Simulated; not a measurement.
# The potential across 1T-CaBr₂ under 1T-CdI₂

1T-CaBr₂ under 1T-CdI₂ between vacuum on both sides (PBE-D3(BJ), 12 × 12 k-points in the plane). The curve is the electrostatic potential energy of an electron, averaged over planes parallel to the surface; zero is the valence edge.

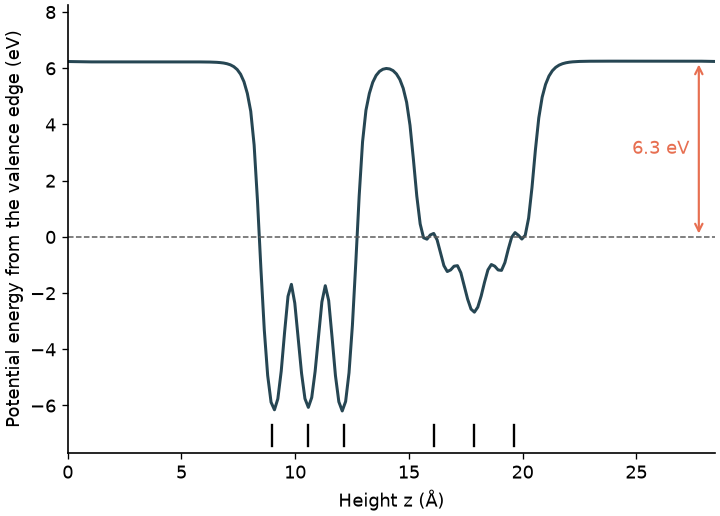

Away from the layers the potential is flat, and its height above the valence edge is the ionisation energy: 6.3 eV on the upper face and 6.2 eV on the lower one. The ticks at the foot mark the six atomic layers, 10.6 Å from the first to the last. Near the atoms the curve depends on how their cores are smoothed; only its flat parts count here. PBE puts the valence edge too high as a rule, so measured ionisation energies tend to be larger. Both sheets share one cell in the plane, so at least one of them is strained.

Unless a measurement is named, the values are calculated.

Run time: 53 s on 4 threads of Intel Xeon at 2.50GHz (Skylake/Cascade Lake), shared host (SCF, bands and DOS, PBE-D3(BJ), CaCdI2Br2, 6 atoms, k-mesh 12×12×1, cutoff 420 eV).
